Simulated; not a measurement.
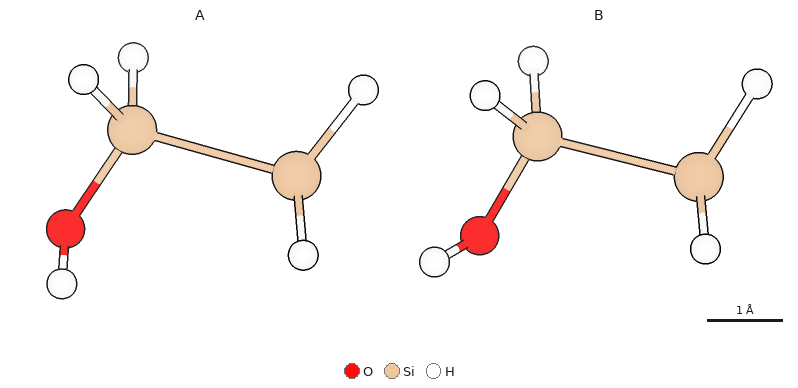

Two geometries of Si2H5O (multiplicity 2) (coarse preliminary run), drawn at one scale. One is the start of a relaxation, the other its converged end. A ball-and-stick model, seen at a tilt.

All numbers below come from UKS PBE-D4/def2-SVP. (force threshold 0.03 eV/Å; at most 200 steps)

**Which one is relaxed?**

Structure A is the relaxed one. The start comes from a force field. An H atom moves most after the best rigid fit: 0.46 Å. Largest moves by element: H 0.46 Å, O 0.22 Å, Si 0.12 Å. Near-neighbour distances that change, for instance: H–Si 1.440 → 1.511 Å, Si–Si 2.289 → 2.352 Å, O–Si 1.627 → 1.687 Å, H–Si 1.546 → 1.510 Å. Among the angles between lasting bonds that change: Si–Si–H 110.7° → 114.5°, Si–O–H 111.8° → 114.9°, O–Si–H 109.3° → 111.7°. Among other motions, groups turn about O–Si by about 50°. Over 10 accepted moves (12 points after the start) the energy falls by 19.0 kJ/mol. The largest force component goes from 2.1 to 0.029 eV/Å. The line search rejected the trial steps at points 6, 8 of the run, counted from 0. The run took roughly 40 core-seconds on a shared host.
